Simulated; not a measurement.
**TbN in the rock-salt structure: the Hubbard U worked by hand**

Given the printed responses of TbN in the rock-salt structure, obtain U by hand and check it against the program.

Main program and level: unnamed code; PBE, U by linear response; plane waves, U on orthogonalised atomic orbitals unless named otherwise, collinear spin, no spin–orbit coupling.

In doubt: a part-filled 4f shell, where there is one, can sit in one of many states, so energies may not be the lowest and differences between runs may mislead.

### 1. Starting point

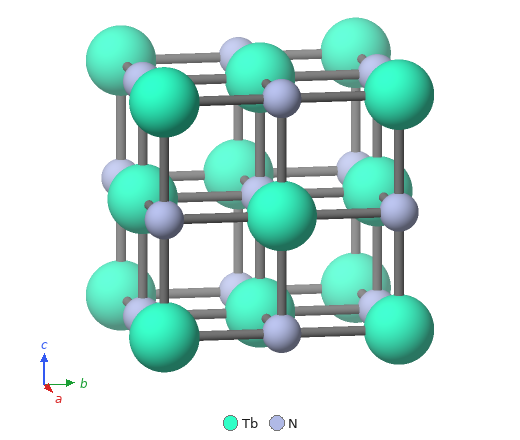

Start, viewed slightly off an axis; terbium teal, nitrogen light blue. This picture shows the conventional cell, with its axes. Some periodic images of atoms are drawn too.

Structure file:

```cif
data_structure
_symmetry_space_group_name_H-M 'Fm-3m'
_symmetry_Int_Tables_number 225
_cell_length_a 4.9062
_cell_length_b 4.9062
_cell_length_c 4.9062
_cell_angle_alpha 90.000
_cell_angle_beta 90.000
_cell_angle_gamma 90.000
_cell_volume 118.10
loop_
_atom_site_label
_atom_site_type_symbol
_atom_site_symmetry_multiplicity
_atom_site_Wyckoff_symbol
_atom_site_fract_x
_atom_site_fract_y
_atom_site_fract_z
_atom_site_occupancy
Tb1 Tb 4 a 0.00000 0.00000 0.00000 1
N1 N 4 b 0.50000 0.00000 0.00000 1
```

This cell was built for the study (rocksalt prototype, lattice guessed from radii), not taken from an experiment; the compound need not form in this structure.

Open 4f shells have many stationary orbital fillings and no spin–orbit coupling acts here, so energy differences of a few meV can stem from the filling and not from the order.

The cell was relaxed beforehand under PBEsol with U = 7.2 eV on Tb f, ortho-atomic projectors, from parallel moments.

### 2. The response run

The input, input.yaml:

```yaml
crystal:
  lattice:
    - [0.0, 2.453095714, 2.453095714]
    - [2.453095714, 0.0, 2.453095714]
    - [2.453095714, 2.453095714, 0.0]
  atoms:
    - { symbol: Tb, position: [0.0, 0.0, 0.0], spin: 6.6 }
    - { symbol: "N", position: [0.5, 0.5, 0.5] }
magnetization:
  spin_polarized: true
kpoints:
  mp_grid: { grid: [6, 6, 6] }
hamiltonian:
  xc: pbe
  hubbard:
    sites: [{ species: Tb, l: f, u_eff: linear-response }]
    projectors: ortho-atomic
    lr: { qmesh: [2, 2, 2] }
scf:
  occupations: { method: fermi_dirac, width: 0.05 }
output:
  eigenvalues: true
```

The run is started by

```console
$ dft run input.yaml --threads 4 --pin off --max-ram 8192MiB --backend cpu --events-out ev --progress --plain --runs-dir out
```

Numbers of over 12 decimals in the logs are rounded to 6 here.

The program printed:

```text
Engine: dft, aarch64-unknown-linux-gnu
Pseudopotentials: kind: paw
Pseudopotential: Tb, paw, valence charge 19, recommended cutoff 420 eV (normal), Tb.paw
Pseudopotential: N, paw, valence charge 5, recommended cutoff 420 eV (normal), N.paw
Functional definition: PBE
  parameter kappa = 0.804
  parameter beta = 0.066725
  exchange = pbe_x(kappa = kappa, mu = beta*pi^2/3)
[...]
k-point 1 ↑: bands = [... 8 lower, 8.4698, 8.4698, 8.5074, 9.3447, 13.6374, 14.2349, 14.2349, 18.0570, ... 4 higher]
  k-point 2 ↑: bands = [... 8 lower, 8.4122, 8.4122, 8.5100, 9.4104, 11.5497, 12.9209, 12.9209, 19.1254, ... 4 higher]
  k-point 15 ↓: bands = [... 8 lower, 13.7261, 17.1384, 18.5599, 18.7184, 18.8357, 19.0487, 19.2467, 19.3876, ... 4 higher]
Occupation matrices written to <dir>
[key lines of the parts left out:]
SCF converged after 15 iterations
Magnetization: 5.9981 μB (14.9991 up, 9.0009 down)
Free energy (F): -10330.477110 eV
Fermi energy:    14.994323 eV
```

The job ended after 6.7 s (4 threads of Arm Neoverse V2, shared host; peak memory 0.4 GiB; 24 s of CPU time).

The cell holds one Tb shell, so at each wavevector the bare response χ₀ and the screened one χ are single numbers (electrons per eV of shift):

| q (fractions) | weight | χ₀ | χ |
| --- | --- | --- | --- |
| 0 0 0 | 0.125 | -0.2139 | -0.1217 |
| 0 0 -0.5 | 0.5 | -1.701 | -0.1625 |
| 0 -0.5 -0.5 | 0.375 | -1.678 | -0.1577 |

### 3. U from the wavevectors

In the supercell that the mesh stands for, the matrices χ₀ and χ are diagonal in q. The on-site element of χ₀⁻¹ − χ⁻¹ is then the weighted mean of 1/χ₀(q) − 1/χ(q):

| q | 1/χ₀ | 1/χ | difference (eV) | × weight |
| --- | --- | --- | --- | --- |
| 0 0 0 | -4.675 | -8.217 | 3.542 | 0.443 |
| 0 0 -0.5 | -0.588 | -6.154 | 5.566 | 2.783 |
| 0 -0.5 -0.5 | -0.596 | -6.341 | 5.745 | 2.154 |

The sum is U = 5.38 eV.

### 4. Outcome

| Item | Value |
| --- | --- |
| U by hand | 5.38 eV |
| the program's plain matrix element | 5.38 eV |
| the U that it reports | 5.72 eV |

**Reading.** The hand sum gives 5.38 eV against the program's plain element of 5.38 eV; it reports 5.72 eV, after a correction for the finite mesh. The point q = 0 alone, where all images are shifted together, would give 3.54 eV. Inverting the averaged responses instead, 1/⟨χ₀⟩ − 1/⟨χ⟩ = 5.76 eV, leaves out how a shift on one site moves its neighbours. U belongs to the state on which the response was measured and to the projectors (ortho-atomic); the state printed in the log is the closing SCF at the computed U. Open 4f shells have many stationary orbital fillings and no spin–orbit coupling acts here, so energy differences of a few meV can stem from the filling and not from the order. The cell was built from a prototype and relaxed; a distortion that needs a larger cell, or another structure that the compound may prefer, is not captured.

[Logs and program files are shortened in this print: banners, set-up blocks, solver, clock and traceback lines can be left out without a mark of their own.]

[Logs are printed without paths, hosts, clocks, repeated set-up lines and the standing remarks that a program may print on its own settings, such as how far it seeks lower states.]

[Hosts, paths, dates, database ids (printed as entryN), source tags and the programs' standing remarks are cut or masked in the printed files.]

[Where a cell is said to come from a database of computed structures, the database is the Materials Project.]
